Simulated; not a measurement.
# A breaking trace: 1,4-phenylene with amine ends, between Au (111) faces with adatoms, part 2 of 6

When does the contact break, and what does it conduct before?

DFT PBE, plane waves, PAW; relaxation of a junction, electrodes held but for their tips (the session's first sound run).

So far. Step 2 (Relaxing the junction, displacement -1.2 Å): The largest force component on a free atom ends at 0.022 eV/Å, under the limit of 0.05. 

### 3. Transmission, displacement -1.2 Å

This step: DFT PBE, plane waves, PAW; transmission of a junction between electrodes.

The cell is now read as a scatterer between two semi-infinite leads, named by two sites one period apart. The scattering states in its self-consistent potential are matched to the leads' states at each energy. A mesh across the current samples the surface zone of the faces.

input.yaml reads:

```yaml
crystal:
  lattice:
    - [8.8246926292, 0.0, 0.0]
    - [4.4123463146, 7.6424079975, 0.0]
    - [0.0, 0.0, 20.6561017437]
  atoms:
    - { symbol: Au, position: [0.833333333, 0.833333333, 0.0] }
    - { symbol: Au, position: [0.833333333, 0.166666667, 0.0] }
    - { symbol: Au, position: [0.833333333, 0.5, 0.0] }
    - { symbol: Au, position: [0.166666667, 0.833333333, 0.0] }
    - { symbol: Au, position: [0.166666667, 0.166666667, 0.0] }
    - { symbol: Au, position: [0.166666667, 0.5, 0.0] }
    - { symbol: Au, position: [0.5, 0.833333333, 0.0] }
    - { symbol: Au, position: [0.5, 0.166666667, 0.0] }
    - { symbol: Au, position: [0.5, 0.5, 0.0] }
    - { symbol: Au, position: [0.944444444, 0.944444444, 0.116274462] }
    - { symbol: Au, position: [0.944444444, 0.277777778, 0.116274462] }
    - { symbol: Au, position: [0.944444444, 0.611111111, 0.116274462] }
    - { symbol: Au, position: [0.277777778, 0.944444444, 0.116274462] }
    - { symbol: Au, position: [0.277777778, 0.277777778, 0.116274462] }
    - { symbol: Au, position: [0.277777778, 0.611111111, 0.116274462] }
    - { symbol: Au, position: [0.611111111, 0.944444444, 0.116274462] }
    - { symbol: Au, position: [0.611111111, 0.277777778, 0.116274462] }
    - { symbol: Au, position: [0.611111111, 0.611111111, 0.116274462] }
    - { symbol: Au, position: [0.055555556, 0.055555556, 0.232548924] }
    - { symbol: Au, position: [0.055555556, 0.388888889, 0.232548924] }
    - { symbol: Au, position: [0.055555556, 0.722222222, 0.232548924] }
    - { symbol: Au, position: [0.388888889, 0.055555556, 0.232548924] }
    - { symbol: Au, position: [0.388888889, 0.388888889, 0.232548924] }
    - { symbol: Au, position: [0.388888889, 0.722222222, 0.232548924] }
    - { symbol: Au, position: [0.722222222, 0.055555556, 0.232548924] }
    - { symbol: Au, position: [0.722222222, 0.388888889, 0.232548924] }
    - { symbol: Au, position: [0.722222222, 0.722222222, 0.232548924] }
    - { symbol: Au, position: [0.4959389779, 0.5081194564, 0.3361987109] }
    - { symbol: "N", position: [0.5718353596, 0.3562851433, 0.4311518873] }
    - { symbol: C, position: [0.5122554336, 0.4754575742, 0.484522294] }
    - { symbol: C, position: [0.617481345, 0.5386301823, 0.5093515056] }
    - { symbol: C, position: [0.5517830439, 0.6714610022, 0.5555142169] }
    - { symbol: C, position: [0.374042376, 0.7519261693, 0.5756037593] }
    - { symbol: C, position: [0.2767142738, 0.6715333958, 0.5554959732] }
    - { symbol: C, position: [0.3438318067, 0.5386951174, 0.5093367847] }
    - { symbol: "N", position: [0.2940559415, 0.9119383697, 0.6064116913] }
    - { symbol: H, position: [0.7047211492, 0.2784173758, 0.4297918681] }
    - { symbol: H, position: [0.5167819782, 0.2784494081, 0.4297861897] }
    - { symbol: H, position: [0.7515367029, 0.4854261417, 0.492159307] }
    - { symbol: H, position: [0.6331862502, 0.7233957855, 0.5731701952] }
    - { symbol: H, position: [0.1433589715, 0.7235177323, 0.5731401689] }
    - { symbol: H, position: [0.2629493441, 0.4855364281, 0.4921347108] }
    - { symbol: H, position: [0.373708214, 0.9426946697, 0.63207357] }
    - { symbol: H, position: [0.1836161626, 0.9427419257, 0.6320605236] }
    - { symbol: Au, position: [0.4990267388, 0.5019731571, 0.6629063212] }
    - { symbol: Au, position: [0.277777778, 0.277777778, 0.767451076] }
    - { symbol: Au, position: [0.277777778, 0.611111111, 0.767451076] }
    - { symbol: Au, position: [0.277777778, 0.944444444, 0.767451076] }
    - { symbol: Au, position: [0.611111111, 0.277777778, 0.767451076] }
    - { symbol: Au, position: [0.611111111, 0.611111111, 0.767451076] }
    - { symbol: Au, position: [0.611111111, 0.944444444, 0.767451076] }
    - { symbol: Au, position: [0.944444444, 0.277777778, 0.767451076] }
    - { symbol: Au, position: [0.944444444, 0.611111111, 0.767451076] }
    - { symbol: Au, position: [0.944444444, 0.944444444, 0.767451076] }
    - { symbol: Au, position: [0.388888889, 0.388888889, 0.883725538] }
    - { symbol: Au, position: [0.388888889, 0.722222222, 0.883725538] }
    - { symbol: Au, position: [0.388888889, 0.055555556, 0.883725538] }
    - { symbol: Au, position: [0.722222222, 0.388888889, 0.883725538] }
    - { symbol: Au, position: [0.722222222, 0.722222222, 0.883725538] }
    - { symbol: Au, position: [0.722222222, 0.055555556, 0.883725538] }
    - { symbol: Au, position: [0.055555556, 0.388888889, 0.883725538] }
    - { symbol: Au, position: [0.055555556, 0.722222222, 0.883725538] }
    - { symbol: Au, position: [0.055555556, 0.055555556, 0.883725538] }
kpoints:
  mp_grid: { grid: [4, 4, 1] }
scf:
  occupations: { method: fermi_dirac, width: 0.1 }
hamiltonian:
  xc: pbe
output:
  transmission:
    leads: [[54, 8]]
    e_range: [-0.42, 0.42]
    de: 0.035
    kmesh: [4, 4]
  write_potential: true
  write_density: true
  volumetric_format: npy
```

Started as:

```bash
$ dft run input.yaml --threads 16 --pin off --max-ram 61440MiB --backend cuda --events-out ev --progress --plain --runs-dir out --max-vram 78GiB
```

Numbers of over 12 decimals in the logs are rounded to 6 here.

The log of the run:

```text
[...]
Crystal: 63 atoms, lattice volume = 1393.087 Å³
Basis set: ecut = 420 eV, 27183 PW (Γ)
Bands: 561, of which v1, the nominal top of the filled ones, is band 468 counted from 1 (467 counted from 0)
Symmetry: 1 space group operations
[...]
k-points: 10 of 16 (time reversal used)
[...]
SCF iter   1: F=—  HF=-620413.922004 eV  |F-HF|=—  |Δ(HF+E_count)|=         —  Δρ=4.15e-3  dr2=3.69e0  ethr=1.77e-3  ⟨swp⟩=5.0  Hψ=19595  notcnv=0  defer=620
[...]
SCF iter   9: F=-620413.753070 eV  HF=-620413.753070 eV  |F-HF|=5.82e-9  |Δ(HF+E_count)|=   1.08e-7  Δρ=1.19e-6  dr2=2.41e-8  ethr=1.07e-11  ⟨swp⟩=12.4  Hψ=24647  notcnv=0
SCF 1 converged in 9 iterations: F = -620413.753070 eV  dr2 = 2.41e-8
[...]
transmission: 31 of 310 steps passed
transmission: 67 of 310 steps passed
[...]
transmission: 284 of 310 steps passed
[...]
SCF converged after 9 iterations
[...]
--- Transmission ---
  basis      : 595 plane waves across, 31 finite elements along
  points     : 10, standing for a mesh of 4 x 4
  on the GPU : 10 of these points
  filling    : by the input's occupations and mesh, since the crystals that have channels conduct as metals do. If one of these is a semiconductor, that mesh has misplaced its level
  energies   : 25 from -0.420000 to 0.420000 eV about the Fermi level, 0.035000 eV apart; the leads are filled to 0.000000 eV, and channels, transmission and decay are at 0.000000 eV
  crystal 0  : Au9, at the sites [54, 8], period 2.4018 Å, over 12.01 Å; its Hamiltonian steps by up to 48.3 meV: too much for a lead, lay more layers or, if its atoms are ordered, name the step of that order
    offset         : up to 0.0000 Å between an atom of the period and one for which it stands
    filled         : 45.6 meV under the level at which it is neutral
    channels       : 7.687500e0 a spin
    conductance    : 8.7866e14 S/m² at 300 K; may be off by some 0.0 % by where its bands' edges are placed, 11.7 % from the k-mesh, 0.0 % from the distance to neutral
  junction   : crystal 0 to crystal 0, 0.50 to 18.76 Å
    transmission   : 4.324139e-2 a spin
    conductance    : 5.0522e12 S/m² at 300 K (4.0401e12 on every other point, 5.0373e12 on every other energy)
    error estimate : 0.3 % from the energy spacing and 8.8 % from band edges of the leads and from resonances (wavevectors taken as independent; lower de), 42.2 % from the k-mesh, 30.3 % from the steps of its leads' Hamiltonians or their offsets (lay more layers), 2.9 % from the distance to neutral
    resistance     : 1.9679e-1 Ω µm² beyond half of each lead's own
```

Elapsed: 2.5 min, on 1 × NVIDIA GB200 with 16 threads of Arm Neoverse V2, shared host; peak memory 9.2 GiB; 20 min of CPU time.

Numbers from this step:

- energy at zero smearing: -620413.4933 eV
- transmission at the Fermi level: 0.04324
- step of the lead's Hamiltonian: 48.3 meV
- conductance: 0.04398 G₀
- conductance of the bulk lead, a 3×3 cell, mean over the mesh: 7.648 G₀
- channels of the bulk lead, one spin, mean over the mesh: 7.688

Table of transmission, one spin by energy, zero at the Fermi level:

| energy (eV) | transmission, one spin |
| --- | --- |
| -0.420 | 0.0694 |
| -0.385 | 0.0650 |
| -0.315 | 0.0591 |
| -0.280 | 0.0613 |
| -0.210 | 0.0528 |
| -0.175 | 0.0608 |
| -0.140 | 0.0495 |
| -0.070 | 0.0480 |
| -0.035 | 0.0448 |
| 0.000 | 0.0432 |
| 0.035 | 0.0421 |
| 0.070 | 0.0417 |
| 0.140 | 0.0408 |
| 0.175 | 0.0412 |
| 0.210 | 0.0418 |
| 0.245 | 0.0465 |
| 0.280 | 0.0277 |
| 0.315 | 0.0231 |
| 0.385 | 0.0208 |
| 0.420 | 0.0204 |

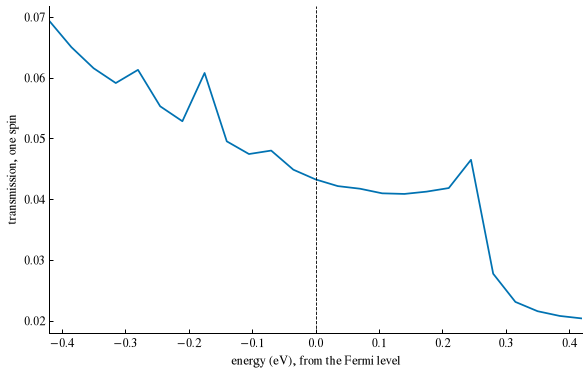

Transmission, one spin against energy.

Table of open channels of the lead, one spin by energy, zero at the Fermi level:

| energy (eV) | open channels of the lead, one spin |
| --- | --- |
| -0.420 | 5.81 |
| -0.385 | 6.56 |
| -0.315 | 6.44 |
| -0.280 | 6.44 |
| -0.210 | 7.69 |
| -0.175 | 7.44 |
| -0.140 | 7.69 |
| -0.070 | 7.56 |
| -0.035 | 7.69 |
| 0.000 | 7.69 |
| 0.035 | 7.69 |
| 0.070 | 7.69 |
| 0.140 | 7.69 |
| 0.175 | 7.69 |
| 0.210 | 7.69 |
| 0.280 | 7.31 |
| 0.315 | 7.31 |
| 0.385 | 7.31 |
| 0.420 | 7.31 |

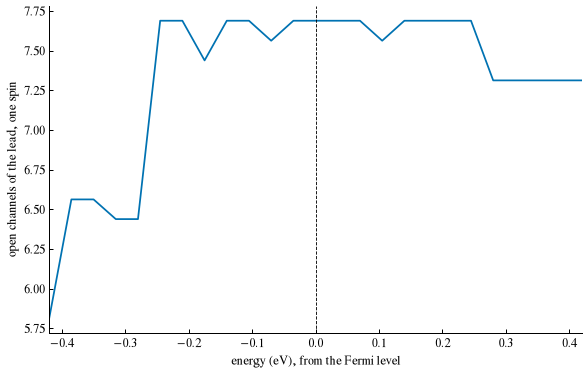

Open channels of the lead, one spin against energy.

The planar mean of the electrostatic potential energy, less the Fermi level oscillates, so the rows of the table below give means over windows of 2 Å about each position, cut where the curve ends. Its maxima inside the range that stand out by 2 % of the span (Å: eV): 1.1: 0.895, 3.6: 0.971, 6.2: 2.87, 7.9: 3.51, 9.3: 2.24, 10.9: 1.10, 14.5: 2.85, 17.1: 0.971, 19.5: 0.897. Its minima: 2.4: -16.2, 4.7: -15.9, 7.0: 2.31, 8.9: 1.51, 10.3: -0.205, 11.6: -0.214, 15.9: -15.9, 18.2: -16.2.

Table of planar mean of the electrostatic potential energy, less the Fermi level by z; means over each step:

| z (Å) | planar mean of the electrostatic potential energy, less the Fermi level (eV) |
| --- | --- |
| 0 | -9.50 |
| 2 | -8.64 |
| 4 | -6.85 |
| 6 | -1.52 |
| 8 | 2.73 |
| 10 | 1.09 |
| 12 | 0.935 |
| 14 | 1.90 |
| 16 | -9.16 |
| 18 | -9.13 |
| 20 | -5.03 |

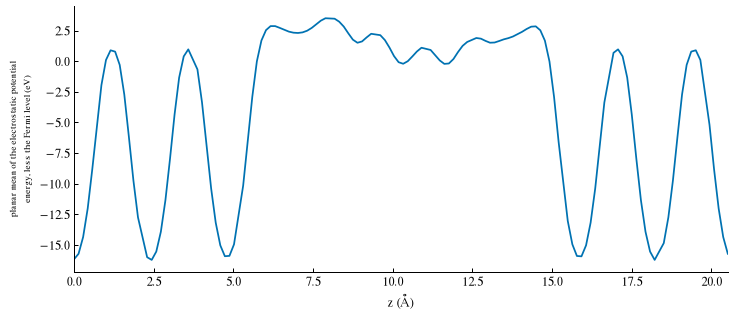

Planar mean of the electrostatic potential energy, less the Fermi level against z.

By hand: the program gives 5.0522 × 10^12 S/m² over the cell's cross-section of 67.44 Å² = 6.744 × 10^-19 m², so one cell conducts 3.407 × 10^-6 S. Divided by G0 = 2e²/h = 7.748 × 10^-5 S this is 0.0440 G0, a resistance of 293 kΩ.

The conductance is 0.0440 G₀. The lead's Hamiltonian steps by 48.3 meV, which the program calls too much for a lead. The largest term of the program's error estimate is 42 %, from the k-mesh.

### 4. Relaxation of the scattering region, displacement -0.6 Å

This step: DFT PBE, plane waves, PAW; relaxation of a junction, electrodes held but for their tips.

The electrodes are moved to a displacement of -0.6 Å, starting from the last relaxed geometry, with the added length put in thirds behind each tip atom and into one gap between the tips; the free atoms then relax.

The cell differs from the one that the last finished run ended in (c 20.656 → 21.256 Å).

input.yaml reads:

```yaml
crystal:
  lattice:
    - [8.8246926292, 0.0, 0.0]
    - [4.4123463146, 7.6424079975, 0.0]
    - [0.0, 0.0, 21.2561017437]
  atoms:
    - { symbol: Au, position: [0.833333333, 0.833333333, 0.0] }
    - { symbol: Au, position: [0.833333333, 0.166666667, 0.0] }
    - { symbol: Au, position: [0.833333333, 0.5, 0.0] }
    - { symbol: Au, position: [0.166666667, 0.833333333, 0.0] }
    - { symbol: Au, position: [0.166666667, 0.166666667, 0.0] }
    - { symbol: Au, position: [0.166666667, 0.5, 0.0] }
    - { symbol: Au, position: [0.5, 0.833333333, 0.0] }
    - { symbol: Au, position: [0.5, 0.166666667, 0.0] }
    - { symbol: Au, position: [0.5, 0.5, 0.0] }
    - { symbol: Au, position: [0.944444444, 0.944444444, 0.112992361] }
    - { symbol: Au, position: [0.944444444, 0.277777778, 0.112992361] }
    - { symbol: Au, position: [0.944444444, 0.611111111, 0.112992361] }
    - { symbol: Au, position: [0.277777778, 0.944444444, 0.112992361] }
    - { symbol: Au, position: [0.277777778, 0.277777778, 0.112992361] }
    - { symbol: Au, position: [0.277777778, 0.611111111, 0.112992361] }
    - { symbol: Au, position: [0.611111111, 0.944444444, 0.112992361] }
    - { symbol: Au, position: [0.611111111, 0.277777778, 0.112992361] }
    - { symbol: Au, position: [0.611111111, 0.611111111, 0.112992361] }
    - { symbol: Au, position: [0.055555556, 0.055555556, 0.225984722] }
    - { symbol: Au, position: [0.055555556, 0.388888889, 0.225984722] }
    - { symbol: Au, position: [0.055555556, 0.722222222, 0.225984722] }
    - { symbol: Au, position: [0.388888889, 0.055555556, 0.225984722] }
    - { symbol: Au, position: [0.388888889, 0.388888889, 0.225984722] }
    - { symbol: Au, position: [0.388888889, 0.722222222, 0.225984722] }
    - { symbol: Au, position: [0.722222222, 0.055555556, 0.225984722] }
    - { symbol: Au, position: [0.722222222, 0.388888889, 0.225984722] }
    - { symbol: Au, position: [0.722222222, 0.722222222, 0.225984722] }
    - { symbol: Au, position: [0.495938978, 0.508119456, 0.336117829] }
    - { symbol: "N", position: [0.57183536, 0.356285143, 0.428390744] }
    - { symbol: C, position: [0.512255434, 0.475457574, 0.480254655] }
    - { symbol: C, position: [0.617481345, 0.538630182, 0.504383007] }
    - { symbol: C, position: [0.551783044, 0.671461002, 0.549242675] }
    - { symbol: C, position: [0.374042376, 0.751926169, 0.568765146] }
    - { symbol: C, position: [0.276714274, 0.671533396, 0.549224946] }
    - { symbol: C, position: [0.343831807, 0.538695117, 0.504368702] }
    - { symbol: "N", position: [0.294055941, 0.91193837, 0.598703457] }
    - { symbol: H, position: [0.704721149, 0.278417376, 0.427069115] }
    - { symbol: H, position: [0.516781978, 0.278449408, 0.427063597] }
    - { symbol: H, position: [0.751536703, 0.485426142, 0.487676096] }
    - { symbol: H, position: [0.63318625, 0.723395785, 0.566400275] }
    - { symbol: H, position: [0.143358972, 0.723517732, 0.566371096] }
    - { symbol: H, position: [0.262949344, 0.485536428, 0.487652194] }
    - { symbol: H, position: [0.373708214, 0.94269467, 0.633050036] }
    - { symbol: H, position: [0.183616163, 0.942741926, 0.633037358] }
    - { symbol: Au, position: [0.499026739, 0.501973157, 0.663012465] }
    - { symbol: Au, position: [0.277777778, 0.277777778, 0.774015278] }
    - { symbol: Au, position: [0.277777778, 0.611111111, 0.774015278] }
    - { symbol: Au, position: [0.277777778, 0.944444444, 0.774015278] }
    - { symbol: Au, position: [0.611111111, 0.277777778, 0.774015278] }
    - { symbol: Au, position: [0.611111111, 0.611111111, 0.774015278] }
    - { symbol: Au, position: [0.611111111, 0.944444444, 0.774015278] }
    - { symbol: Au, position: [0.944444444, 0.277777778, 0.774015278] }
    - { symbol: Au, position: [0.944444444, 0.611111111, 0.774015278] }
    - { symbol: Au, position: [0.944444444, 0.944444444, 0.774015278] }
    - { symbol: Au, position: [0.388888889, 0.388888889, 0.887007639] }
    - { symbol: Au, position: [0.388888889, 0.722222222, 0.887007639] }
    - { symbol: Au, position: [0.388888889, 0.055555556, 0.887007639] }
    - { symbol: Au, position: [0.722222222, 0.388888889, 0.887007639] }
    - { symbol: Au, position: [0.722222222, 0.722222222, 0.887007639] }
    - { symbol: Au, position: [0.722222222, 0.055555556, 0.887007639] }
    - { symbol: Au, position: [0.055555556, 0.388888889, 0.887007639] }
    - { symbol: Au, position: [0.055555556, 0.722222222, 0.887007639] }
    - { symbol: Au, position: [0.055555556, 0.055555556, 0.887007639] }
kpoints:
  mp_grid: { grid: [2, 2, 1] }
scf:
  occupations: { method: fermi_dirac, width: 0.1 }
hamiltonian:
  xc: pbe
relax:
  constraints:
    - { sites: [0, 1, 2, 3, 4, 5, 6, 7, 8, 9, 10, 11, 12, 13, 14, 15, 16, 17, 18, 19, 20, 21, 22, 23, 24, 25, 26, 45, 46, 47, 48, 49, 50, 51, 52, 53, 54, 55, 56, 57, 58, 59, 60, 61, 62] }
  f_tol: 0.05
  max_steps: 45
```

The log of the run:

```text
[...]
Crystal: 63 atoms, lattice volume = 1433.552 Å³
Basis set: ecut = 420 eV, 28025 PW (Γ), exchange–correlation on 120×120×288 points (8 copies of the dense FFT grid, shifted against one another)
Bands: 561, of which v1, the nominal top of the filled ones, is band 468 counted from 1 (467 counted from 0)
Symmetry: 1 space group operations
[...]
k-points: 4
[...]
- { symbol: H, position: [0.631179, 0.726842, 0.572934] }
    - { symbol: H, position: [0.141305, 0.727360, 0.572717] }
    - { symbol: H, position: [0.251713, 0.507925, 0.487589] }
    - { symbol: H, position: [0.381651, 0.926520, 0.638904] }
    - { symbol: H, position: [0.191398, 0.926668, 0.638865] }
[...]
- { symbol: Au, position: [0.722222222, 0.055555556, 0.887007639] }
    - { symbol: Au, position: [0.055556, 0.388889, 0.887007639] }
    - { symbol: Au, position: [0.055556, 0.722222, 0.887007639] }
    - { symbol: Au, position: [0.055556, 0.055555556, 0.887007639] }
[key lines of the parts left out:]
SCF converged after 5 iterations
```

It took 7.2 s on 1 × NVIDIA GB200 with 16 threads; peak memory 1.6 GiB; 22 s of CPU time.

Relaxation path:

| step | energy less that of the first step (eV) | largest force component (eV/Å) |
| --- | --- | --- |
| 1 | 0.0000 | 4.7531 |
| 2 | -0.6417 | 2.3322 |
| 3 | -0.7462 | 0.6618 |
| 4 | -0.7669 | 0.1346 |
| 5 | -0.7679 | 0.4099 |
| 6 | -0.7721 | 0.0232 |
| 7 | -0.7721 | 0.0234 |

The atoms that moved most (Å):

| atom | dx | dy | dz | length |
| --- | --- | --- | --- | --- |
| N36 | -0.002 | -0.069 | 0.304 | 0.312 |
| N29 | -0.001 | 0.211 | -0.040 | 0.215 |
| H38 | 0.002 | 0.206 | -0.036 | 0.209 |
| H37 | -0.004 | 0.206 | -0.035 | 0.209 |
| Au45 | 0.000 | -0.021 | 0.186 | 0.187 |
| C33 | -0.002 | 0.002 | 0.178 | 0.178 |
| H43 | -0.001 | -0.124 | 0.124 | 0.175 |
| H44 | -0.002 | -0.123 | 0.124 | 0.174 |

By hand: the energy changes by -0.0235 eV over 0.60 Å, a mean force of -0.039 eV/Å × 1.602 = -0.06 nN, on the relaxations' thin mesh.

The largest force component on a free atom ends at 0.023 eV/Å, under the limit of 0.05. 

[end of part 2 of 6]

[Logs are printed without paths, hosts, clocks, repeated set-up lines and the standing remarks that a program may print on its own settings, such as how far it seeks lower states.]

[Hosts, paths, dates, database ids (printed as entryN), source tags and the programs' standing remarks are cut or masked in the printed files.]
